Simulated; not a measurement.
## Scatterers in a linear Cu chain

Aim: how strongly do single defects scatter electrons in this chain?

Calculated with an electronic-structure code; DFT LDA, plane waves, PAW; relaxation of a chain's period, in the first sound run; inputs show where later runs differ.

## 1. The structure

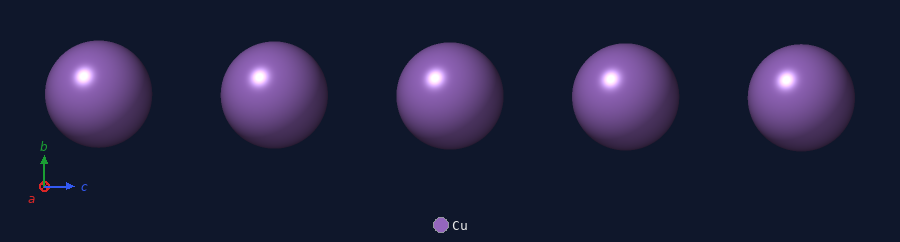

The cell as given, from the side, with the c axis across the page (copper purple). 1×1×4 cells are drawn. Some periodic images of atoms are drawn too.

The cell holds 1 atom: 1 Cu. Its edges and angles: a = 7.500 Å, b = 7.500 Å, c = 2.455 Å, α = 90.0°, β = 90.0°, γ = 90.0°. Vacuum lies along a and b. The structure's axis is c.

## 2. Relaxation of atoms and period

Band widths follow the bond lengths, so the chain is relaxed first. The atoms and the third cell vector are free; the box across stays fixed as vacuum. Moments are seeded so that a magnetic state can form if it lies lower. A Fermi-Dirac smearing is set since the result may be a metal. The pressure printed is a third of the stress's trace over the whole box, vacuum included; only the stress along the axis is relaxed.

input.yaml

```yaml
crystal:
  lattice:
    - [7.5, 0.0, 0.0]
    - [0.0, 7.5, 0.0]
    - [0.0, 0.0, 2.4552]
  atoms:
    - { symbol: Cu, position: [0.5, 0.5, 0.0], spin: 0.5 }
magnetization:
  spin_polarized: true
kpoints:
  mp_grid: { grid: [1, 1, 33] }
scf:
  occupations: { method: fermi_dirac, width: 0.05 }
hamiltonian:
  xc: lda
relax:
  cell: { fix: [a, b, alpha, beta, gamma] }
  max_steps: 60
```

The run is started by

```console
$ dft run input.yaml --threads 4 --pin off --max-ram 8192MiB --backend cpu --events-out ev --progress --plain --runs-dir out
```

Numbers of over 12 decimals in the logs are rounded to 6 here.

Output:

```text
Engine: dft, x86_64-unknown-linux-gnu
Pseudopotentials: kind: paw
Pseudopotential: Cu, paw, valence charge 19, recommended cutoff 420 eV (normal), Cu.paw
Functional definition: SPW92
  exchange = slater_x
  correlation = pw_c
Crystal: 1 atoms, lattice volume = 138.105 Å³
Basis set: ecut = 420 eV, 2681 PW (Γ)
Bands: 14, of which v1, the nominal top of the filled ones, is band 10 counted from 1 (9 counted from 0)
Symmetry: 16 space group operations
Space group: P4/mmm (ITA 123), of the structure as read, at distance tolerance 5.2e-5 Å
Magnetic group: BNS 123.339 (UNI 999), of the structure as read, at distance tolerance 5.2e-5 Å
k-points: 17 of 33
Non-local potential: Cu, projectors of the file, l = 0: 3, l = 1: 2, l = 2: 3, l = 3: 1
PAW form: soft (Blöchl's): semilocal exchange-correlation on the pseudo side does not see the compensation charge
PAW frozen core: Cu, regenerated for the run's functional, and the local potential with it (the file was generated under x = pbe(κ = 0.804, μ = 0.219515), c = pbe(β = 0.066725))
PAW one-centre angular grid: Cu, 590 points (default); XC on 64 Gauss nodes
Initial density: superposition of atomic densities (neutral atoms: chi_scale 0, normalization atom)
Starting moments: Σ|m| = 0.5 μB on 1 of 1 site
Initial wavefunctions: pseudopotential atomic-orbital guess
Functional: x = slater, c = lda
SCF iter   1: F=—  HF=-6553.202377 eV  |F-HF|=—  |Δ(HF+E_count)|=         —  Δρ=3.08e-2 (↑3.08e-2 ↓2.16e-2)  dr2=2.26e0  dr2_m=4.34e-2  M=0.345 μB ∫|m|=0.356 μB  β_m=0.30  ethr=3.10e-3  ⟨swp⟩=4.9  Hψ=2693  notcnv=0
preconditioner: auto → LDOS  [metal: Δε(μ)=0.044 eV  Ē_g=6.045 eV  σ=0.050 eV  W_gap=0.22  n_scr=20 (ndim 8)  ℏωp=10.5 eV  f_vac=0.741  D(μ)=2.74/eV (n_scr^D=20)]
spin=Collinear: LDOS preconditioning applied to the charge; magnetization (m = ρ↑ − ρ↓) channel mixes plain (no charge-response kernel on spin).
SCF iter   2: F=—  HF=-6552.961695 eV  |F-HF|=—  |Δ(HF+E_count)|=   2.41e-1  Δρ=1.77e-2 (↑1.77e-2 ↓5.25e-3)  dr2=2.25e-1  dr2_m=1.46e-1  M=0.170 μB ∫|m|=0.194 μB  β_m=0.30  ethr=3.10e-3  ⟨swp⟩=2.0  Hψ=1063  notcnv=0  defer=6
SCF iter   3: F=—  HF=-6552.954043 eV  |F-HF|=—  |Δ(HF+E_count)|=   7.65e-3  Δρ=1.32e-2 (↑1.32e-2 ↓4.85e-3)  dr2=1.06e-1  dr2_m=9.56e-2  M=0.149 μB ∫|m|=0.168 μB  β_m=0.30  ethr=1.19e-3  ⟨swp⟩=1.0  Hψ=470  notcnv=0  defer=6
SCF iter   4: F=—  HF=-6552.951182 eV  |F-HF|=—  |Δ(HF+E_count)|=   2.86e-3  Δρ=8.58e-3 (↑8.40e-3 ↓8.58e-3)  dr2=8.01e-3  dr2_m=8.97e-2  M=0.108 μB ∫|m|=0.115 μB  β_m=0.30  ethr=5.56e-4  ⟨swp⟩=1.4  Hψ=505  notcnv=0  defer=6
SCF iter   5: F=—  HF=-6552.963327 eV  |F-HF|=—  |Δ(HF+E_count)|=   1.21e-2  Δρ=7.90e-3 (↑6.48e-3 ↓7.90e-3)  dr2=1.94e-3  dr2_m=6.53e-2  M=0.079 μB ∫|m|=0.087 μB  β_m=0.30  ethr=4.22e-5  ⟨swp⟩=2.4  Hψ=794  notcnv=0  defer=6
SCF iter   6: F=—  HF=-6552.966914 eV  |F-HF|=—  |Δ(HF+E_count)|=   3.59e-3  Δρ=6.33e-3 (↑4.85e-3 ↓6.33e-3)  dr2=2.16e-3  dr2_m=3.95e-2  M=0.067 μB ∫|m|=0.076 μB  β_m=0.30  ethr=1.02e-5  ⟨swp⟩=1.8  Hψ=504  notcnv=0  defer=6
SCF iter   7: F=—  HF=-6552.968888 eV  |F-HF|=—  |Δ(HF+E_count)|=   1.97e-3  Δρ=4.26e-3 (↑4.26e-3 ↓3.32e-3)  dr2=8.55e-4  dr2_m=1.82e-2  M=0.073 μB ∫|m|=0.078 μB  β_m=0.30  ethr=1.02e-5  ⟨swp⟩=2.1  Hψ=719  notcnv=0  defer=6
SCF iter   8: F=—  HF=-6552.969859 eV  |F-HF|=—  |Δ(HF+E_count)|=   9.72e-4  Δρ=3.60e-3 (↑3.06e-3 ↓3.60e-3)  dr2=2.81e-4  dr2_m=1.40e-2  M=0.058 μB ∫|m|=0.064 μB  β_m=0.30  ethr=4.50e-6  ⟨swp⟩=1.5  Hψ=585  notcnv=0  defer=6
SCF iter   9: F=—  HF=-6552.970586 eV  |F-HF|=—  |Δ(HF+E_count)|=   7.27e-4  Δρ=2.88e-3 (↑2.40e-3 ↓2.88e-3)  dr2=2.22e-4  dr2_m=8.79e-3  M=0.052 μB ∫|m|=0.057 μB  β_m=0.30  ethr=1.48e-6  ⟨swp⟩=1.6  Hψ=556  notcnv=0  defer=6
Mixer restart at iter 9: flushing history
spin-set hold released at iteration 9 (site moments contracting): the magnetisation degrees of freedom join the quasi-Newton model from the next iteration; the mixer history was flushed
SCF iter  10: F=—  HF=-6552.971044 eV  |F-HF|=—  |Δ(HF+E_count)|=   4.58e-4  Δρ=2.27e-3 (↑1.95e-3 ↓2.27e-3)  dr2=1.19e-4  dr2_m=5.63e-3  M=0.047 μB ∫|m|=0.052 μB  β_m=0.54  ethr=1.17e-6  ⟨swp⟩=1.6  Hψ=561  notcnv=0  defer=6
SCF iter  11: F=—  HF=-6552.971979 eV  |F-HF|=—  |Δ(HF+E_count)|=   9.35e-4  Δρ=1.02e-3 (↑4.55e-4 ↓1.02e-3)  dr2=2.90e-4  dr2_m=6.80e-4  M=0.022 μB ∫|m|=0.025 μB  β_m=0.53  ethr=6.28e-7  ⟨swp⟩=2.0  Hψ=710  notcnv=0  defer=6
SCF iter  12: F=—  HF=-6552.972052 eV  |F-HF|=—  |Δ(HF+E_count)|=   7.32e-5  Δρ=3.74e-4 (↑3.74e-4 ↓2.63e-4)  dr2=1.03e-5  dr2_m=1.27e-4  M=0.013 μB ∫|m|=0.015 μB  β_m=0.76  ethr=6.28e-7  ⟨swp⟩=2.2  Hψ=725  notcnv=0  defer=6
SCF iter  13: F=—  HF=-6552.972106 eV  |F-HF|=—  |Δ(HF+E_count)|=   5.36e-5  Δρ=1.92e-4 (↑1.92e-4 ↓6.26e-5)  dr2=1.51e-5  dr2_m=2.00e-5  M=0.006 μB ∫|m|=0.006 μB  β_m=0.88  ethr=5.42e-8  ⟨swp⟩=2.0  Hψ=725  notcnv=0  defer=6
SCF iter  14: F=—  HF=-6552.972119 eV  |F-HF|=—  |Δ(HF+E_count)|=   1.31e-5  Δρ=1.02e-4 (↑1.02e-4 ↓7.53e-5)  dr2=2.75e-5  dr2_m=2.36e-7  M=0.001 μB ∫|m|=0.001 μB  β_m=0.72  ethr=5.42e-8  ⟨swp⟩=2.1  Hψ=613  notcnv=0  defer=6
SCF iter  15: F=—  HF=-6552.972115 eV  |F-HF|=—  |Δ(HF+E_count)|=   3.75e-6  Δρ=1.95e-5 (↑1.95e-5 ↓1.04e-5)  dr2=1.16e-7  dr2_m=2.79e-7  M=0.001 μB ∫|m|=0.001 μB  β_m=0.81  ethr=5.42e-8  ⟨swp⟩=2.0  Hψ=644  notcnv=0  defer=6
SCF iter  16: F=—  HF=-6552.972115 eV  |F-HF|=—  |Δ(HF+E_count)|=   1.31e-7  Δρ=2.37e-6 (↑2.37e-6 ↓2.15e-6)  dr2=6.63e-10  dr2_m=6.33e-9  M=0.000 μB ∫|m|=0.000 μB  β_m=0.90  ethr=5.26e-10  ⟨swp⟩=3.5  Hψ=1324  notcnv=0
SCF iter  17: F=—  HF=-6552.972115 eV  |F-HF|=—  |Δ(HF+E_count)|=   3.86e-9  Δρ=3.34e-7 (↑3.34e-7 ↓5.67e-8)  dr2=1.27e-10  dr2_m=2.90e-11  M=-0.000 μB ∫|m|=0.000 μB  β_m=0.86  ethr=3.49e-12  ⟨swp⟩=3.0  Hψ=1125  notcnv=0
SCF iter  18: F=-6552.972115 eV  HF=-6552.972115 eV  |F-HF|=9.09e-13  |Δ(HF+E_count)|=  9.09e-13  Δρ=5.62e-8 (↑5.62e-8 ↓8.24e-9)  dr2=2.15e-12  dr2_m=1.23e-12  M=-0.000 μB ∫|m|=0.000 μB  ethr=1.00e-12  ⟨swp⟩=2.0  Hψ=881  notcnv=0
WARN: the starting moments were not kept: the SCF closed with an absolute magnetisation of 1.3e-6 μB, where they sum to 0.5 μB in size (1 site). That is at most 0.1 of that sum. Measured as dr2_m measures the in/out step, that magnetisation stands 4.0e-12 eV from none, at or under the dr2_threshold of 1.0e-7 eV: it is no larger than a step whose dr2_m would equal this threshold. The system may hold no moment; this SC [...]
SCF 1 converged in 18 iterations: F = -6552.972115 eV  dr2 = 2.15e-12
[...]
iter 10 did not close the SCF: its close was put off for a magnetic moment that had not settled (scf_convergence_deferred on its scf_iter line)
SCF iter  10: F=-6553.117302 eV  HF=-6553.117302 eV  |F-HF|=2.31e-9  |Δ(HF+E_count)|=   2.02e-8  Δρ=1.84e-6 (↑1.03e-6 ↓1.84e-6)  dr2=9.05e-9  dr2_m=4.45e-10  M=0.000 μB ∫|m|=0.000 μB  β_m=0.94  ethr=1.98e-10  ⟨swp⟩=3.9  Hψ=1364  notcnv=0
iter 11 did not close the SCF: its close was put off for a magnetic moment that had not settled (scf_convergence_deferred on its scf_iter line)
SCF iter  11: F=-6553.117302 eV  HF=-6553.117302 eV  |F-HF|=1.83e-10  |Δ(HF+E_count)|=   2.38e-9  Δρ=5.39e-7 (↑5.39e-7 ↓1.13e-7)  dr2=6.66e-10  dr2_m=7.66e-11  M=0.000 μB ∫|m|=0.000 μB  β_m=0.97  ethr=4.76e-11  ⟨swp⟩=2.1  Hψ=1504  notcnv=0
SCF iter  12: F=-6553.117302 eV  HF=-6553.117302 eV  |F-HF|=1.82e-12  |Δ(HF+E_count)|=  3.18e-11  Δρ=4.36e-8 (↑3.10e-8 ↓4.36e-8)  dr2=3.41e-12  dr2_m=9.88e-13  M=0.000 μB ∫|m|=0.000 μB  ethr=3.51e-12  ⟨swp⟩=1.7  Hψ=1350  notcnv=0
the starting moments were not kept: the SCF closed with an absolute magnetisation of 3.8e-6 μB, where they sum to 0.5 μB in size (1 site). That is at most 0.1 of that sum. Measured as dr2_m measures the in/out step, that magnetisation stands 3.0e-11 eV from none, at or under the dr2_threshold of 1.0e-7 eV: it is no larger than a step whose dr2_m would equal this threshold.
SCF 3 converged in 12 iterations: F = -6553.117302 eV  dr2 = 3.41e-12
relax step   3: F+E_penalty+E_count = -6553.11730215 eV  Δ(F+E_penalty+E_count) = -6.408e-2 eV  max|allowed force component| = 0.000e0 eV/Å  Δτ_max = 0.0000 Å  P = -0.270 GPa  Ω = 126.417 Å³  energy of the carried Pulay correction = +7.964e-4 eV  fix = [a, b, alpha, beta, gamma]  reactions: a -0.095, b -0.095 GPa  (12 SCF iters, dr2 threshold 1.00e-7 eV, accepted)
[...]
relax step   4: F+E_penalty+E_count = -6553.12031438 eV  Δ(F+E_penalty+E_count) = -3.012e-3 eV  max|allowed force component| = 0.000e0 eV/Å  Δτ_max = 0.0000 Å  P = +0.037 GPa  Ω = 123.848 Å³  energy of the carried Pulay correction = +9.781e-4 eV  fix = [a, b, alpha, beta, gamma]  reactions: a -0.094, b -0.094 GPa  (11 SCF iters, dr2 threshold 1.00e-7 eV, accepted)
[...]
relax step   5: F+E_penalty+E_count = -6553.12097951 eV  Δ(F+E_penalty+E_count) = -6.651e-4 eV  max|allowed force component| = 0.000e0 eV/Å  Δτ_max = 0.0000 Å  P = -0.058 GPa  Ω = 124.583 Å³  energy of the carried Pulay correction = +9.259e-4 eV  fix = [a, b, alpha, beta, gamma]  reactions: a -0.094, b -0.094 GPa  (10 SCF iters, dr2 threshold 1.00e-7 eV, accepted)
Initial wavefunctions: pseudopotential atomic-orbital guess (no wavefunctions were taken with the density)
iter 1 solved again at ethr=2.82e-7 eV; its pass at ethr=3.10e-3 eV (dr2=5.35e-5 eV) is discarded
SCF iter   1: F=—  HF=-6553.120207 eV  |F-HF|=—  |Δ(HF+E_count)|=         —  Δρ=4.65e-5 (↑4.65e-5 ↓4.65e-5)  dr2=1.30e-6  dr2_m=4.53e-12  M=0.000 μB ∫|m|=0.000 μB  β_m=0.30  ethr=2.82e-7  ⟨swp⟩=3.1  Hψ=3946  notcnv=0
preconditioner: auto → LDOS  [metal: Δε(μ)=0.109 eV  Ē_g=7.430 eV  σ=0.050 eV  W_gap=0.49  n_scr=20 (ndim 8)  ℏωp=11.0 eV  f_vac=0.757  D(μ)=1.75/eV (n_scr^D=8)]
spin=Collinear: LDOS preconditioning applied to the charge; magnetization (m = ρ↑ − ρ↓) channel mixes plain (no charge-response kernel on spin).
SCF iter   2: F=—  HF=-6553.120210 eV  |F-HF|=—  |Δ(HF+E_count)|=   3.34e-6  Δρ=4.37e-5 (↑4.37e-5 ↓4.37e-5)  dr2=4.72e-6  dr2_m=3.79e-12  M=0.000 μB ∫|m|=0.000 μB  β_m=0.30  ethr=6.86e-9  ⟨swp⟩=2.2  Hψ=732  notcnv=0
SCF iter   3: F=—  HF=-6553.120210 eV  |F-HF|=—  |Δ(HF+E_count)|=   5.07e-8  Δρ=2.94e-5 (↑2.94e-5 ↓2.94e-5)  dr2=2.08e-6  dr2_m=3.45e-12  M=0.000 μB ∫|m|=0.000 μB  β_m=0.63  ethr=6.86e-9  ⟨swp⟩=1.0  Hψ=476  notcnv=0
SCF iter   4: F=—  HF=-6553.120210 eV  |F-HF|=—  |Δ(HF+E_count)|=   1.08e-8  Δρ=9.04e-6 (↑9.04e-6 ↓8.95e-6)  dr2=3.52e-7  dr2_m=2.42e-12  M=0.000 μB ∫|m|=0.000 μB  β_m=0.61  ethr=6.86e-9  ⟨swp⟩=1.0  Hψ=476  notcnv=0
SCF iter   5: F=—  HF=-6553.120210 eV  |F-HF|=—  |Δ(HF+E_count)|=   1.87e-8  Δρ=9.79e-7 (↑9.26e-7 ↓9.79e-7)  dr2=1.35e-9  dr2_m=1.85e-12  M=0.000 μB ∫|m|=0.000 μB  β_m=0.77  ethr=1.85e-9  ⟨swp⟩=1.9  Hψ=594  notcnv=0
SCF iter   6: F=—  HF=-6553.120210 eV  |F-HF|=—  |Δ(HF+E_count)|=   1.26e-9  Δρ=4.27e-7 (↑3.63e-7 ↓4.27e-7)  dr2=4.18e-10  dr2_m=1.38e-12  M=0.000 μB ∫|m|=0.000 μB  β_m=0.80  ethr=7.12e-12  ⟨swp⟩=1.3  Hψ=496  notcnv=0
SCF iter   7: F=-6553.120210 eV  HF=-6553.120210 eV  |F-HF|=7.28e-12  |Δ(HF+E_count)|=  1.36e-11  Δρ=3.81e-8 (↑2.36e-8 ↓3.81e-8)  dr2=3.78e-13  dr2_m=9.96e-13  M=0.000 μB ∫|m|=0.000 μB  ethr=1.00e-12  ⟨swp⟩=3.7  Hψ=1919  notcnv=0
the starting moments were not kept: the SCF closed with an absolute magnetisation of 3.2e-6 μB, where they sum to 0.5 μB in size (1 site). That is at most 0.1 of that sum.
SCF 6 converged in 7 iterations: F = -6553.120210 eV  dr2 = 3.78e-13
relax step   6: F+E_penalty+E_count = -6553.12020995 eV  Δ(F+E_penalty+E_count) = +7.696e-4 eV  max|allowed force component| = 0.000e0 eV/Å  Δτ_max = 0.0000 Å  P = -0.059 GPa  Ω = 124.583 Å³  fix = [a, b, alpha, beta, gamma]  reactions: a -0.094, b -0.094 GPa  stress off target by 1.00e-2 GPa on what of the cell is left free  SCF on the basis re-selected at this cell (its energy is not comparable with the rows above)  (7 SCF iters)
basis re-selected at this cell: Δ(F+E_penalty+E_count) = +7.696e-4 eV, ΔP = -0.002 GPa vs the last step (what re-selecting the basis moved, of the pressure what is left beyond the Pulay correction that the steps carried, after the strain that the cell walked since its last selection, with what the two solves' SCF thresholds leave and, on support functions, any second-order correction that the steps lacked; it is no measure of the basis error at this ecutwfc). The dense FFT grid was sized anew with the basis: this SCF ran on 54×54×15 points, the steps before it on 54×54×18, so part of this shift can come from that change (see relax.cell in the input reference). [rest of the remark cut]
SCF converged after 7 iterations
Magnetization: 0.0000 μB (9.5000 up, 9.5000 down)
Absolute magnetization: 0.0000 μB (∫|ρ↑−ρ↓|, with the PAW one-centre terms)
Spin contamination: 0.0000 ħ² per cell (⟨S²⟩ above its minimum at these occupations)
Per-site moments (μB) at R_I (Å): [(3.1082290847122397e-6, 0.913608)]
Free energy (F): -6553.120210 eV
Harris-Foulkes:  -6553.120210 eV  (|F-HF|=7.28e-12)
Internal energy: -6553.104964 eV  (E = F + TS)
E sigma→0 (E₀):  -6553.112587 eV
Entropy (-TS):   -0.015246 eV (-15.246 meV/atom)
Fermi energy:    -3.521204 eV
--- Per-component energies (eV) ---
  E_band       = -705.478443
  E_kinetic    = 300.915330
  E_local      = -9340.917297  (includes V_loc(G=0)·N_el)
  E_nonlocal   = 404.658079
  E_hartree    = 4254.930968
  E_xc         = -85.209408
  E_vxc        = -110.466162  (∫ρ·V_xc dr)
  E_paw        = -1602.732613  (= ΣΔE_a)
  E_vpaw       = -469.530508  (= ΣTr[D̂ρ^β])
  E_aug_tail   = 0.000220  (compensation charges beyond the density's cutoff)
  E_ewald      = -485.199902
  E_core_change = 0.449660  (= ΣΔE_core)
  E_smearing   = -0.015246  (= −TS)
  E_closure    = -0.000000  (closes the sum)
  Σ components = -6553.120210   (vs F -6553.120210, Δ=0.00e0)
--- Forces (eV/Å), atoms counted from 1 ---
  atom   1  Cu     0.00000000     0.00000000     0.00000000
  max |Σ_I F_I| component: 0.00e0 eV/Å
--- Stress (GPa, compression-positive) ---
       -0.093863       0.000000       0.000000
        0.000000      -0.093863       0.000000
        0.000000       0.000000       0.010005
  P = ⅓ Tr σ = -0.0592 GPa (-0.592 kbar)
--- Relaxed structure (5 steps of the walk, 5 accepted, 1 SCFs on fresh bases) ---
  F+E_penalty+E_count = -6553.12020995 eV   max|allowed force component| = 0.000e0 eV/Å   (the final SCF, on the basis selected at the relaxed cell)
  cell:  # Å, volume = 124.5830 Å³
    - [7.5, 0.0, 0.0]
    - [0.0, 7.5, 0.0]
    - [0.0, 0.0, 2.214808]
  atoms:
    - { symbol: Cu, position: [0.5, 0.5, 0.0] }
```

Elapsed: 7.8 s, on 4 threads of Intel Xeon Platinum 8259CL at 2.50GHz (Skylake/Cascade Lake), shared host; peak memory 0.44 GiB; 27 s of CPU time.

The steps of the relaxation:

| step | energy less that of the first step (eV) | largest force component (eV/Å) | pressure (GPa) | volume (Å³) |
| --- | --- | --- | --- | --- |
| 1 | 0.0000 | 0.0000 | -1.04 | 138.10 |
| 2 | -0.0811 | 0.0000 | -0.81 | 133.15 |
| 3 | -0.1452 | 0.0000 | -0.27 | 126.42 |
| 4 | -0.1482 | 0.0000 | 0.04 | 123.85 |
| 5 | -0.1489 | 0.0000 | -0.06 | 124.58 |
| 6* | -0.1481 | 0.0000 | -0.06 | 124.58 |

Relaxation steps marked * repeat the geometry before them on a plane-wave basis chosen anew for their cell, so energy and pressure can jump there.

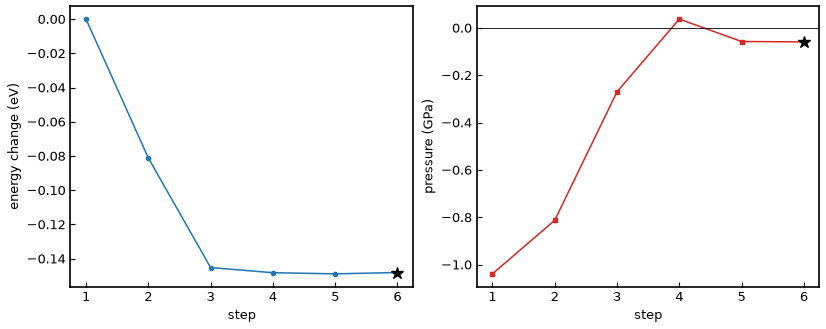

Energy and pressure along the relaxation. Stars mark steps on a basis chosen anew.

| cell as run | before | after | change |
| --- | --- | --- | --- |
| c (Å) | 2.455 | 2.215 | -9.8 % |

The relaxed structure:

```xyz
1
Lattice="7.5000 0.0000 0.0000 0.0000 7.5000 0.0000 0.0000 0.0000 2.2148" Properties=species:S:1:pos:R:3
Cu    3.7500    3.7500    0.0000
```

This step gave:

| Item | Value |
| --- | --- |
| energy at zero smearing | -6553.1126 eV |
| cell length along the wire | 2.215 Å |

The cell's length comes to 2.215 Å with no moment.

(Continued in part 2 of 6.)

[Logs are printed without paths, hosts, clocks, repeated set-up lines and the standing remarks that a program may print on its own settings, such as how far it seeks lower states.]

[Hosts, paths, dates, database ids (printed as entryN), source tags and the programs' standing remarks are cut or masked in the printed files.]
